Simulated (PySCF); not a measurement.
## Electronic structure of C6H13FOSi2 (SMILES CO/C([SiH3])=C(\F)[SiH2]C1CC1) in real space

```yaml
atoms:
  - { symbol: C, position_ang: [-3.2588, 1.8576, -0.5184] }
  - { symbol: O, position_ang: [-2.7589, 0.6518, -1.0551] }
  - { symbol: C, position_ang: [-1.6837, 0.0308, -0.4888] }
  - { symbol: Si, position_ang: [-1.3657, -1.5383, -1.5041] }
  - { symbol: C, position_ang: [-0.9546, 0.3988, 0.5652] }
  - { symbol: F, position_ang: [-1.2421, 1.5652, 1.2572] }
  - { symbol: Si, position_ang: [0.5228, -0.4719, 1.3472] }
  - { symbol: C, position_ang: [2.1130, 0.3026, 0.6967] }
  - { symbol: C, position_ang: [2.8204, -0.2891, -0.4920] }
  - { symbol: C, position_ang: [3.4203, -0.4196, 0.8671] }
  - { symbol: H, position_ang: [-4.1091, 2.1265, -1.1443] }
  - { symbol: H, position_ang: [-2.5112, 2.6535, -0.5574] }
  - { symbol: H, position_ang: [-3.5916, 1.7286, 0.5145] }
  - { symbol: H, position_ang: [0.0173, -1.5608, -1.9862] }
  - { symbol: H, position_ang: [-1.6145, -2.7244, -0.6801] }
  - { symbol: H, position_ang: [-2.2946, -1.4934, -2.6299] }
  - { symbol: H, position_ang: [0.4821, -1.9030, 1.0308] }
  - { symbol: H, position_ang: [0.4317, -0.2480, 2.7951] }
  - { symbol: H, position_ang: [2.1760, 1.3828, 0.7715] }
  - { symbol: H, position_ang: [3.2857, 0.3831, -1.1985] }
  - { symbol: H, position_ang: [2.4029, -1.1732, -0.9502] }
  - { symbol: H, position_ang: [4.3021, 0.1585, 1.1017] }
  - { symbol: H, position_ang: [3.4059, -1.3912, 1.3375] }
```

Geometry: GFN2-xTB.

Level of theory: PBE0/pcSseg-1, SCF density, gas phase, non-relativistic (PySCF).

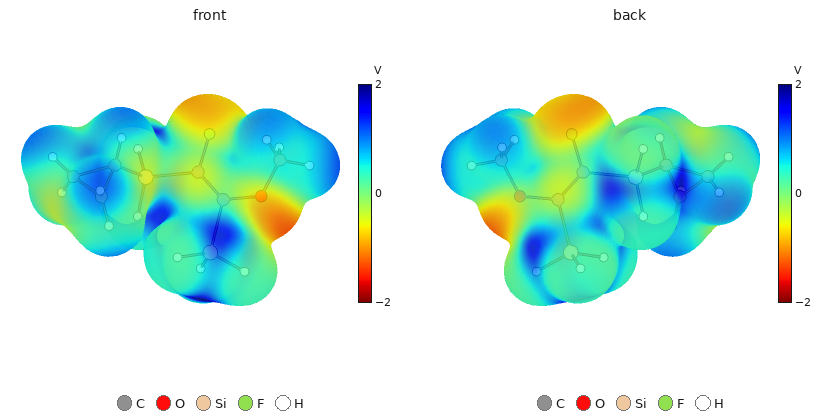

Figure 1. The electrostatic potential painted on the density surface at 0.004 e/bohr³, seen from the front and from behind; the colour scale runs from red (negative) to blue (positive).

> Where is the surface potential most negative and most positive?

The most negative region (about −1.2 V) lies over O2, the most positive (about +1.8 V) over Si4 and Si7. O2 is a likely acceptor of a hydrogen bond.

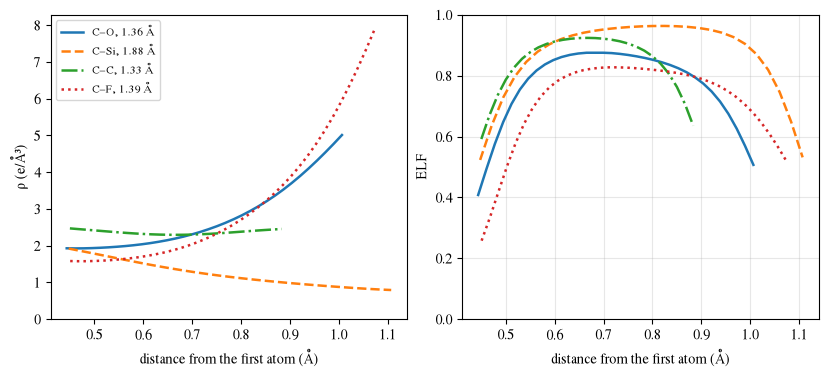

Figure 2. Electron density and ELF along straight lines between neighbouring atoms. The curves leave out the atomic cores.

> What kind of bonding do the profiles show?

C–O (1.36 Å): ρ at the midpoint is about 2.2 e/Å³, with its minimum of 1.9 e/Å³ about 0.5 Å from C; the ELF peaks at about 0.90 between the atoms, as expected for a polar covalent bond.
C–Si (1.88 Å): the density is about 0.93 e/Å³ at the midpoint; the ELF peaks at about 0.95 between the atoms; a shared electron pair.
C–C (1.33 Å): ρ at the midpoint is about 2.3 e/Å³; the ELF peaks at about 0.90 between the atoms (a short, multiple covalent bond).
C–F (1.39 Å): ρ at the midpoint is about 2 e/Å³, with its minimum of 1.6 e/Å³ about 0.5 Å from C; the ELF peaks at about 0.85 between the atoms: a polar covalent bond.

Time and hardware: the PBE0/pcSseg-1 NMR shielding run behind this (23 atoms in its input) took 91 s (wall time) on one thread of Arm Neoverse V1, with a peak memory of 1.1 GiB. The host was shared, so the time is rough.
